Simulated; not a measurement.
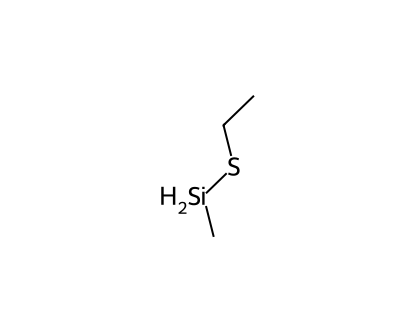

The drawing above gives the connectivity. The computed structure is the end point of a PBE-D4/def2-SVP optimisation. No frequency run is at hand to confirm it as a minimum.

Describe the 3D structure.

It has 15 atoms: 3 carbon, 10 hydrogen, 1 sulfur and 1 silicon (C₃H₁₀SSi). SMILES: `CCS[SiH2]C`. It has no ring. Among its groups: Si–H bond. The point group is C1. Coordination: 3 C tetrahedral; 1 S bent; 1 Si tetrahedral.

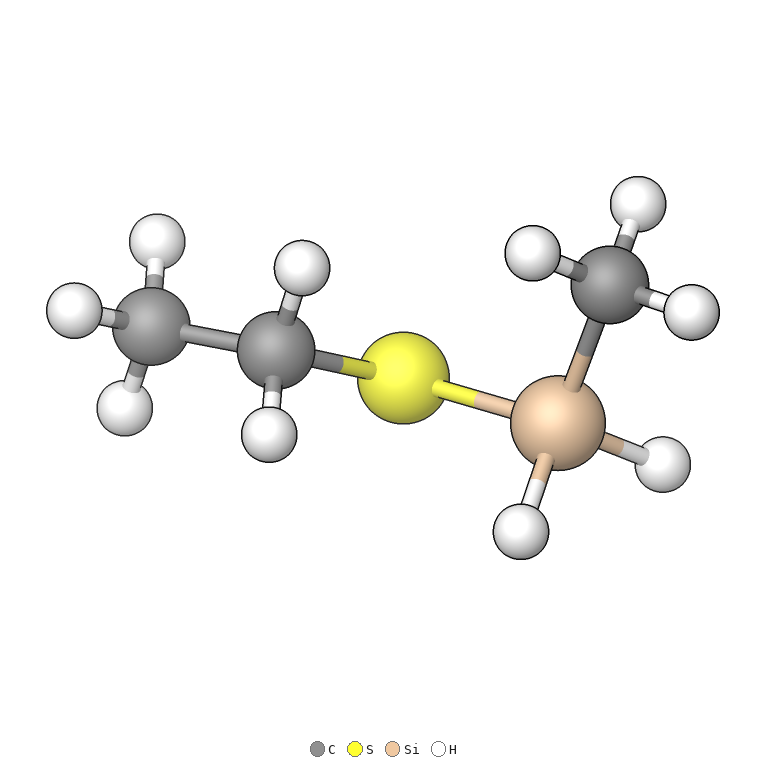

Timing: the run behind this (15 atoms in its input) needed 20 s of wall time on 2 threads of AMD EPYC 7R13. The host was shared, and the program was a development build.
